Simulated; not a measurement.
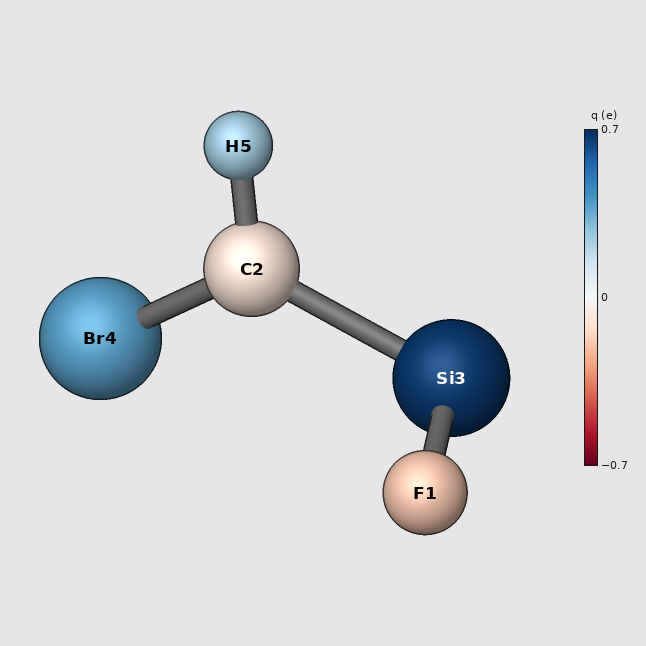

Atoms are coloured by their Mulliken charges. State: charge +1, singlet. The computed structure is the end point of a PBE0-D4/def2-TZVP optimisation. No frequency run is at hand to confirm it as a minimum. Level of theory: RKS PBE0-D4/def2-TZVP.

Which atom carries the highest charge (most positive or least negative)?

Si3 (0.67 e).

And the lowest?

F1 (−0.19 e).

List the Mulliken charges.

| atom | value (e) |
| --- | --- |
| F1 | −0.19 |
| C2 | −0.09 |
| Si3 | 0.67 |
| Br4 | 0.37 |
| H5 | 0.24 |

Mulliken values depend strongly on the basis set and can even reverse the polarity of a bond.

Timing: a run of the PBE0-D4/def2-TZVP calculation behind this (5 atoms in its input) took 40 s on 2 threads of Intel Xeon Platinum 8259CL. The host was shared, so the time is rough. The program was a development build.
